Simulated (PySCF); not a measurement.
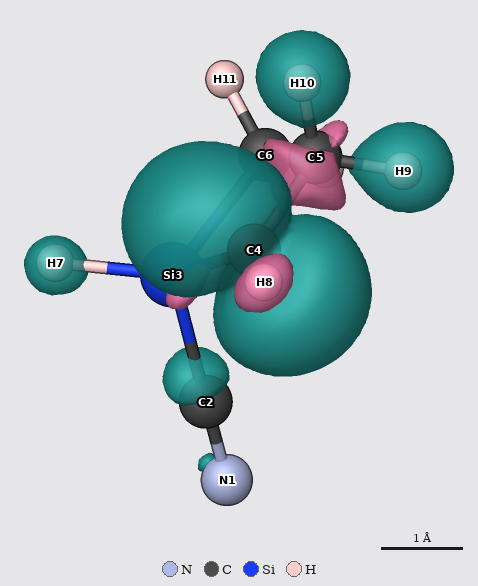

Figure. C4H6NSi (doublet). Isosurfaces of the spin density (α minus β) at +0.015 (teal) and −0.015 e/Å³ (pink), seen at an oblique angle.

Geometry: GFN2-xTB.

Computed with PySCF, UKS B3LYP, pcH-1 on C H N Si, non-relativistic, mean-field spin-orbit, GIAO.

```yaml
atoms:
  - { symbol: N, position_ang: [3.4777, 0.4762, -0.4815] }
  - { symbol: C, position_ang: [2.3982, 0.6144, -0.1235] }
  - { symbol: Si, position_ang: [0.6245, 0.8419, 0.4302] }
  - { symbol: C, position_ang: [-0.6474, 0.7143, -0.9093] }
  - { symbol: C, position_ang: [-1.2188, -0.5744, -0.4375] }
  - { symbol: C, position_ang: [-0.2961, -0.8094, 0.7766] }
  - { symbol: H, position_ang: [0.6399, 1.9055, 1.4364] }
  - { symbol: H, position_ang: [-0.9945, 1.2628, -1.7688] }
  - { symbol: H, position_ang: [-1.1615, -1.3663, -1.1914] }
  - { symbol: H, position_ang: [-2.2763, -0.4892, -0.1655] }
  - { symbol: H, position_ang: [-0.8384, -0.8583, 1.7167] }
  - { symbol: H, position_ang: [0.2940, -1.7180, 0.6917] }
```

Which atoms carry the spin?

Answer. The unpaired spin (1 electron) lies mostly on C4 (about 0.7), in electrons by Hirshfeld's partition.

Timing: the PySCF run behind this (12 atoms in its input) took 41 s of wall time on one thread of Arm Neoverse V1, with a peak memory of 0.84 GiB. The host was shared with other jobs, which can slow a run.
